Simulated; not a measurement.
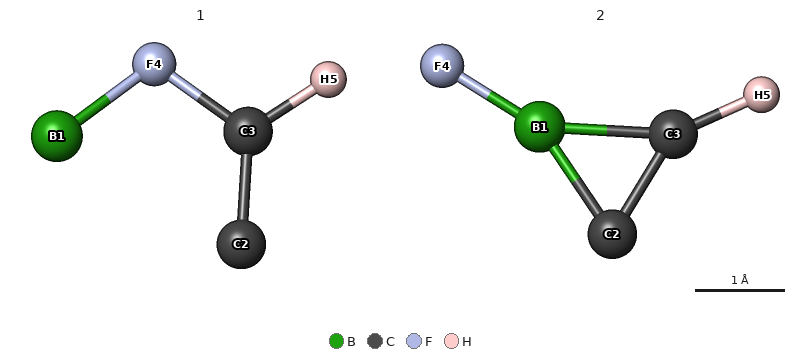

Two geometries of C2HBF (multiplicity 2), drawn at one scale. One is the start of a relaxation, the other its converged end. The picture is a ball-and-stick view, seen at a tilt.

Computed with UKS PBE-D4/def2-SVP. Settings: force threshold 0.03 eV/Å; at most 250 steps.

Question: Which geometry has the lower energy?

Answer: Structure 2 is the relaxed one. F4 moves most after the best rigid fit: 1.27 Å. By element the largest moves are F 1.27 Å, B 0.97 Å, H 0.42 Å, C 0.35 Å. Among the contacts that change: C3–F4 1.329 → 2.741 Å, B1–C2 2.427 → 1.496 Å, B1–C3 2.181 → 1.517 Å, B1–F4 1.440 → 1.315 Å. New bonds form, among them: B1–C2 (2.43 → 1.50 Å), B1–C3 (2.18 → 1.52 Å). Bonds break, among them: C3–F4 (1.33 → 2.74 Å). Among the angles between lasting bonds that change: C2–C3–H5 126.4° → 145.3°. The energy falls by 180.1 kcal/mol in 14 geometry steps. Largest force component: 6.5 eV/Å at the start, 0.0032 eV/Å at the end.

Timing: the run behind this (5 atoms in its input) took 19 s (wall time) on 2 threads of Intel Xeon Platinum 8259CL. The command was `dft run in.yaml --threads 2 --pin off --events-out ev --progress --plain --max-ram 4352MiB`. The host was shared with other jobs. The program was a development build.
